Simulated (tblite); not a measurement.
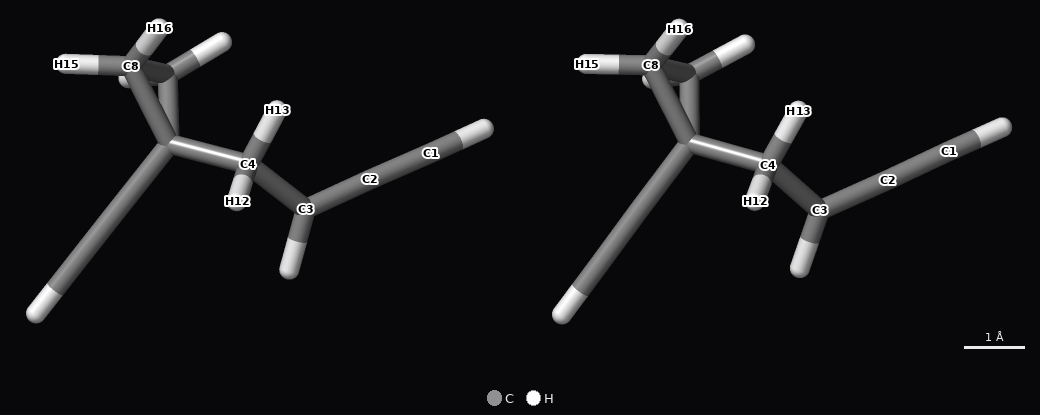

Two geometries of C9H9 (multiplicity 2), drawn at one scale. One is the start of a relaxation, the other its converged end. The picture is a stick view, seen face on.

The calculation used tblite 0.8.0, GFN2-xTB geometry optimisation, gas phase. 

**Which one is relaxed?**

The right one is the relaxed one. After 49 geometry steps the energy has fallen by 0.197 eV. The largest move after the best rigid fit is that of an H atom, 0.18 Å. By element the largest moves are H 0.18 Å, C 0.10 Å. Among the contacts that change: C–C 1.295 → 1.359 Å, C–C 1.510 → 1.531 Å, C–C 1.508 → 1.488 Å, C–C 1.450 → 1.431 Å. Among the angles between lasting bonds that change: C–C–C 115.7° → 110.7°, H–C–H 104.5° → 108.8°, C–C–C 124.9° → 122.3°. The run took 0.35 s on 1 thread of Arm Neoverse V1, on a shared host.
